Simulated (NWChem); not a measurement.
**C2H6Sb (SMILES [CH3][Sb][CH3]): levels of theory compared**

Wanted: a comparison of 3 runs (UHF/STO-3G, UHF/3-21G, UHF/def2-TZVP) of C2H6Sb. 

Program for the calculation: NWChem 7.3.0.

## 1. Starting point

C2H6Sb: 9 atoms, total charge 0, spin state doublet. SMILES: `[CH3][Sb][CH3]`. The coordinates come from a PBE0-D4/def2-TZVP relaxation.

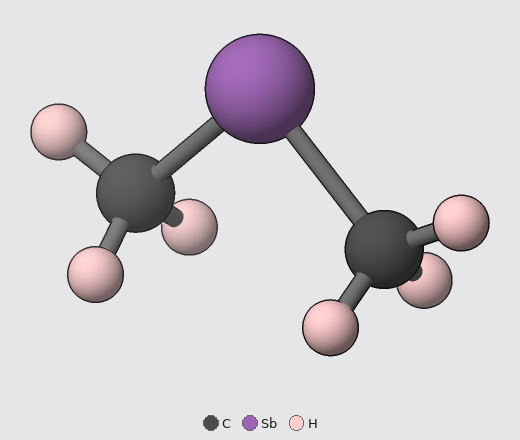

The structure, seen from a chosen angle (carbon dark grey, antimony purple, hydrogen pink).

## 2. Energy and gradient at UHF/STO-3G (run 1)

Input file c2h6sb.nw:

```
start c2h6sb
title "C2H6Sb hf"
memory total 2200 mb
geometry units angstrom noautosym nocenter noautoz
   C     -0.784700     1.008500    -0.905800
   Sb     1.269800     0.371900    -0.696300
   C      0.814300    -1.015800     0.896500
   H     -1.411000     0.151600    -1.159800
   H     -0.864800     1.757800    -1.692900
   H     -1.134800     1.436400     0.035100
   H      0.099000    -1.760100     0.542300
   H      1.723500    -1.519000     1.224500
   H      0.377000    -0.477600     1.739300
end
basis spherical bse
   C library STO-3G
   Sb library STO-3G
   H library STO-3G
end
scf
   doublet
   uhf
   thresh 1e-08
   maxiter 80
   print medium
end
task scf gradient
```

Started as:

```bash
$ nwchem c2h6sb.nw > c2h6sb.out
```

Log:

```text
[...]
  functions       =    43
[...]
  wavefunction    = UHF
[...]
         Total SCF energy =  -6329.671767231851
      One electron energy =  -9221.202992838036
      Two electron energy =   2650.368192870266
 Nuclear repulsion energy =    241.163032735919
                       Sz =      0.5000
                 Sz(Sz+1) =      0.7500
                      S^2 =      0.7608
[...]
                         UHF ENERGY GRADIENTS
    atom               coordinates                        gradient
                 x          y          z           x          y          z
   1 C      -1.482868   1.905789  -1.711714   -0.012602   0.004630  -0.002028
   2 Sb      2.399574   0.702789  -1.315816    0.009988   0.002994  -0.005510
   3 C       1.538804  -1.919584   1.694139   -0.001836  -0.008958   0.009976
   4 H      -2.666403   0.286482  -2.191704   -0.000878  -0.008888  -0.001579
   5 H      -1.634235   3.321760  -3.199117    0.003545   0.004976  -0.006167
   6 H      -2.144461   2.714402   0.066329    0.001503   0.002139   0.008651
   7 H       0.187083  -3.326107   1.024798   -0.005332  -0.003279  -0.006578
   8 H       3.256943  -2.870494   2.313969    0.008570  -0.001380  -0.000513
   9 H       0.712427  -0.902533   3.286800   -0.002958   0.007764   0.003749
[...]
```

Run time: 6.3 s. Hardware: 1 thread of Intel Xeon 6975P-C (Granite Rapids), shared host; peak memory 0.1 GiB.

## 3. Energy and gradient at UHF/3-21G (run 2)

Input file run.py:

```python
from ase import Atoms
from ase.calculators.nwchem import NWChem

mol = Atoms(['C', 'Sb', 'C', 'H', 'H', 'H', 'H', 'H', 'H'], positions=[
    [-0.784700, 1.008500, -0.905800],
    [1.269800, 0.371900, -0.696300],
    [0.814300, -1.015800, 0.896500],
    [-1.411000, 0.151600, -1.159800],
    [-0.864800, 1.757800, -1.692900],
    [-1.134800, 1.436400, 0.035100],
    [0.099000, -1.760100, 0.542300],
    [1.723500, -1.519000, 1.224500],
    [0.377000, -0.477600, 1.739300],
])

calc = NWChem(
    label='c2h6sb',
    theory='scf',
    memory='2200 mb',
    basis='3-21G',
    basispar='spherical bse',
    scf={'nopen': '1', 'uhf': None, 'thresh': '1e-08', 'maxiter': '80'},
)
mol.calc = calc

forces = mol.get_forces()
print(f"energy = {mol.get_potential_energy():.6f} eV")
print("forces (eV/A):")
for s, f in zip(mol.symbols, forces):
    print(f"{s:2s} {f[0]:10.5f} {f[1]:10.5f} {f[2]:10.5f}")
```

Started as:

```bash
$ export ASE_NWCHEM_COMMAND="nwchem PREFIX.nwi > PREFIX.nwo"
$ python run.py
```

Log:

```text
energy = -173185.791900 eV
forces (eV/A):
C    -0.49375    0.17257   -0.07256
Sb    0.60200    0.17972   -0.33162
C    -0.08562   -0.34561    0.39235
H     0.06397    0.27305    0.05348
H    -0.08012   -0.17689    0.20862
H    -0.01224   -0.07883   -0.27274
H     0.17900    0.12866    0.18224
H    -0.27645    0.07137   -0.01214
H     0.10326   -0.22410   -0.14763
```

The calculator wrote c2h6sb.nwi:

```
title "c2h6sb"

permanent_dir c2h6sb

scratch_dir c2h6sb

start c2h6sb

geometry units angstrom nocenter noautosym noautoz
  C  -7.8469999999999995e-01 1.0085000000000000e+00 -9.0580000000000005e-01
  Sb 1.2698000000000000e+00 3.7190000000000001e-01 -6.9630000000000003e-01
  C  8.1430000000000002e-01 -1.0158000000000000e+00 8.9649999999999996e-01
  H  -1.4110000000000000e+00 1.5160000000000001e-01 -1.1597999999999999e+00
  H  -8.6480000000000001e-01 1.7578000000000000e+00 -1.6929000000000001e+00
  H  -1.1348000000000000e+00 1.4363999999999999e+00 3.5099999999999999e-02
  H  9.9000000000000005e-02 -1.7601000000000000e+00 5.4230000000000000e-01
  H  1.7235000000000000e+00 -1.5189999999999999e+00 1.2244999999999999e+00
  H  3.7700000000000000e-01 -4.7760000000000002e-01 1.7393000000000001e+00
end

memory 2200 mb

basis spherical bse noprint
   * library 3-21G
end

scf
  nopen 1
  uhf
  thresh 1e-08
  maxiter 80
end

task scf gradient
```

c2h6sb.nwo:

```text
Northwest Computational Chemistry Package (NWChem) 7.3.0
             --------------------------------------------------------

           Job information
           ---------------

    nwchem branch   = 7.3.0
    use scalapack   = T
    input           = c2h6sb.nwi
    prefix          = c2h6sb.
    data base       = c2h6sb/c2h6sb.db
    status          = startup
    nproc           =        1

           Memory information
           ------------------

    heap     =     72089598 doubles =      550.0 Mbytes
    stack    =     72089595 doubles =      550.0 Mbytes
    global   =    144179200 doubles =     1100.0 Mbytes (distinct from heap & stack)
    total    =    288358393 doubles =     2200.0 Mbytes
    verify   = yes
    hardfail = no

[... 37 lines left out ...]
            Nuclear Dipole moment (a.u.)
[... 87 lines left out ...]
 1-e energy   =   -9249.059576
[... 7 lines left out ...]
         Quadratically convergent UHF
[... 14 lines left out ...]
       Final UHF  results
[... 3 lines left out ...]
      One electron energy =  -9251.509468365442
[... 1 line left out ...]
 Nuclear repulsion energy =    241.163032735918
[... 57 lines left out ...]
          Final beta eigenvalues
[... 221 lines left out ...]
                     UHF Final Beta Molecular Orbital Analysis
[... 242 lines left out ...]
                         UHF ENERGY GRADIENTS

    atom               coordinates                        gradient
                 x          y          z           x          y          z
   1 C      -1.482868   1.905789  -1.711714    0.009602  -0.003356   0.001411
   2 Sb      2.399574   0.702789  -1.315816   -0.011707  -0.003495   0.006449
   3 C       1.538804  -1.919584   1.694139    0.001665   0.006721  -0.007630
[... 5 lines of this table left out ...]
   9 H       0.712427  -0.902533   3.286800   -0.002008   0.004358   0.002871

                 ----------------------------------------
                 |  Time  |  1-e(secs)   |  2-e(secs)   |
                 ----------------------------------------
                 |  CPU   |       0.00   |       0.87   |
                 ----------------------------------------
                 |  WALL  |       0.00   |       0.87   |
                 ----------------------------------------

 Task  times  cpu:        6.1s     wall:        6.1s
 Total times  cpu:        6.1s     wall:        6.1s
```

It took 7.2 s on 1 thread of Intel Xeon 6975P-C (Granite Rapids), shared host; peak memory 0.1 GiB.

## 4. Energy and forces at UHF/def2-TZVP (core potential) (run 3)

Input file job.nw:

```
start job
title "C2H6Sb"
memory 2200 mb
charge 0

geometry units angstrom noautosym nocenter noautoz
  C     -0.784700     1.008500    -0.905800
  Sb     1.269800     0.371900    -0.696300
  C      0.814300    -1.015800     0.896500
  H     -1.411000     0.151600    -1.159800
  H     -0.864800     1.757800    -1.692900
  H     -1.134800     1.436400     0.035100
  H      0.099000    -1.760100     0.542300
  H      1.723500    -1.519000     1.224500
  H      0.377000    -0.477600     1.739300
end

basis spherical bse
  * library def2-TZVP
end

ecp bse
  Sb library def2-TZVP
end

scf
  doublet
  uhf
  thresh 1e-08
  maxiter 80
end

task scf gradient
```

Started as:

```bash
$ nwchem job.nw > job.out
```

Log:

```text
[...]
  functions       =   148
[...]
  wavefunction    = UHF
[...]
         Total SCF energy =   -318.507414187328
      One electron energy =   -777.129431472174
      Two electron energy =    332.290783045225
 Nuclear repulsion energy =    126.331234239622
                       Sz =      0.5000
                 Sz(Sz+1) =      0.7500
                      S^2 =      0.7683
[...]
                         UHF ENERGY GRADIENTS
    atom               coordinates                        gradient
                 x          y          z           x          y          z
   1 C      -1.482868   1.905789  -1.711714    0.004804  -0.002123   0.001196
   2 Sb      2.399574   0.702789  -1.315816   -0.000013   0.000003   0.000005
   3 C       1.538804  -1.919584   1.694139    0.000275   0.003638  -0.004003
   4 H      -2.666403   0.286482  -2.191704   -0.002863  -0.004834  -0.001084
   5 H      -1.634235   3.321760  -3.199117    0.000577   0.003635  -0.004041
   6 H      -2.144461   2.714402   0.066329   -0.001401   0.001918   0.005175
   7 H       0.187083  -3.326107   1.024798   -0.003926  -0.003511  -0.002267
   8 H       3.256943  -2.870494   2.313969    0.005019  -0.001984   0.000956
   9 H       0.712427  -0.902533   3.286800   -0.002472   0.003257   0.004063
[...]
```

Run time: 98 s. Hardware: 1 thread of Intel Xeon 6975P-C (Granite Rapids), shared host; peak memory 0.12 GiB.

## 5. All runs side by side

| run | level | core potential | energy (Eh) | dipole moment (D) | HOMO energy (eV) | LUMO energy (eV) | wall time |
| --- | --- | --- | --- | --- | --- | --- | --- |
| 1 | UHF/STO-3G | – | -6329.671767 | 0.74 | -5.85 | 4.63 | 6.3 s |
| 2 | UHF/3-21G | – | -6364.460515 | 0.87 | -7.80 | 1.18 | 7.2 s |
| 3 | UHF/def2-TZVP (core potential) | def2-TZVP | -318.507414 | 0.85 | -8.03 | 1.06 | 98 s |

## 6. Outcome

| quantity | value |
| --- | --- |
| run 3: total energy | -318.50741 Eh |
| run 3: dipole moment | 0.85 D |
| run 3: HOMO energy (highest over α and β) | -8.03 eV |
| run 3: LUMO energy (lowest over α and β) | 1.06 eV |
| run 3: ⟨S²⟩ | 0.768 |
| run 3: largest force on an atom | 0.296 eV/Å |

**Reading.** The dipole moment (its size) runs from 0.74 D (UHF/STO-3G) to 0.87 D (UHF/3-21G). Some runs of one species differ in core potentials or relativity; totals across that change don't compare. In run 1 the basis is minimal, so the values are rough. In runs 1, 2 relativity is left out where basis or elements ask for it. All runs together took 1.9 min, the longest 98 s.
